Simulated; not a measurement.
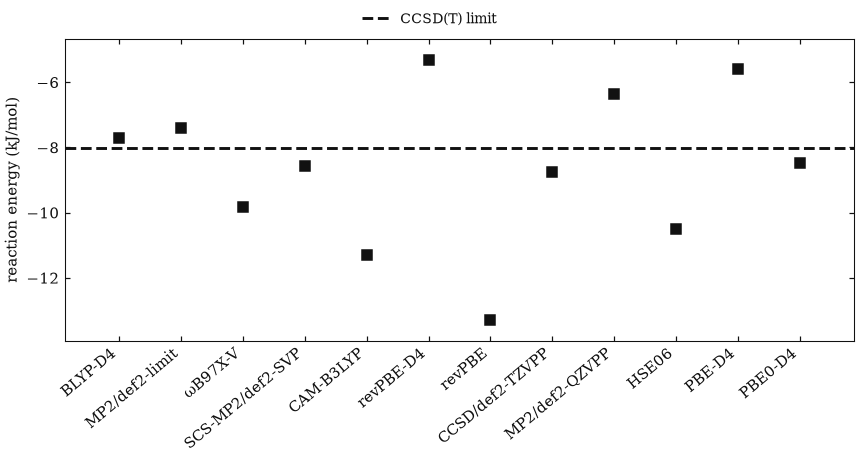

Electronic reaction energy of C₃H₉BSi (BC[SiH]1CC1) + PH₃ (P) → C₂H₇PSi (P[SiH]1CC1) + CH₅B (BC) (SMILES in brackets) at several levels (functionals in def2-TZVPP unless a basis is named), isolated molecules at PBE0-D4 triple-zeta geometries, minima by their frequencies, no zero-point or thermal terms. The line is frozen-core CCSD(T) at the basis limit (MP2 extrapolated from triple and quadruple zeta, plus CCSD(T) less MP2 in a smaller set). No dispersion term is added to CAM-B3LYP, revPBE and HSE06. The distance of SCS-MP2/def2-SVP, CCSD/def2-TZVPP and MP2/def2-QZVPP to the limit includes basis error.

Question: Which level comes closest to the line (CCSD(T) limit), and which misses most?

Answer: Closest BLYP-D4 (−7.7 kJ/mol), against −8.0 kJ/mol; farthest revPBE (−13.3 kJ/mol).

Question: Give the values.

Answer:
| level | kJ/mol | less CCSD(T) limit |
| --- | --- | --- |
| BLYP-D4 | −7.7 | 0.3 |
| MP2/def2-limit | −7.4 | 0.6 |
| ωB97X-V | −9.8 | −1.8 |
| SCS-MP2/def2-SVP | −8.6 | −0.6 |
| CAM-B3LYP | −11.3 | −3.3 |
| revPBE-D4 | −5.3 | 2.7 |
| revPBE | −13.3 | −5.3 |
| CCSD/def2-TZVPP | −8.8 | −0.8 |
| MP2/def2-QZVPP | −6.4 | 1.6 |
| HSE06 | −10.5 | −2.5 |
| PBE-D4 | −5.6 | 2.4 |
| PBE0-D4 | −8.5 | −0.5 |
| CCSD(T) limit | −8.0 | 0.0 |

Known limits of this run: one conformer of each flexible molecule.
